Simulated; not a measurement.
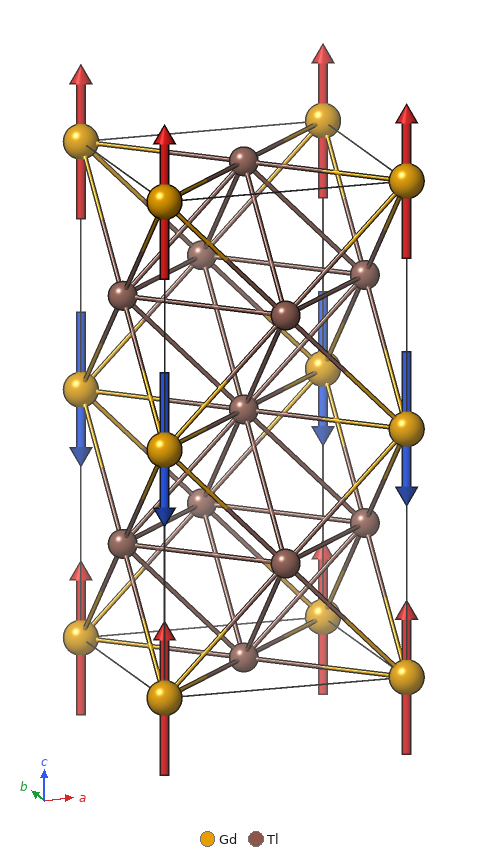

The crystal in a ball-and-stick representation, seen slightly off an axis. The lines enclose the simulation cell; boundary atoms appear with their images. Arrows are the site magnetic moments above 0.25 μB; longer means larger, and red and blue are up and down (without spin-orbit coupling the axis itself is arbitrary).

This is the state reached for GdTl$_{3}$. Theory: DFT PBE+U, scalar-relativistic, plane waves, PAW. Numerical settings: a 420 eV plane-wave basis, Brillouin-zone sampling on a 6×6×3 mesh, Gaussian smearing of 0.05 eV, U_eff = 6.00 eV on Gd f, collinear spins.

> Classify the order and state the moments.

Antiferromagnetic (within this cell). Site moments: 1 Gd +7.2 μB and 1 Gd −7.2 μB. The net spin moment of the whole cell is 0.0 μB.

It goes back to a structure type known for this compound. It was relaxed at fixed volume with DFT PBE+U, scalar-relativistic, plane waves, PAW.

The PBE+U fixed-volume relaxation behind this (8 atoms in its input) took 45 s on 2 threads of Arm Neoverse V2, with a peak memory of 1.1 GiB. The host was shared, so the time is rough. The program was a development build.
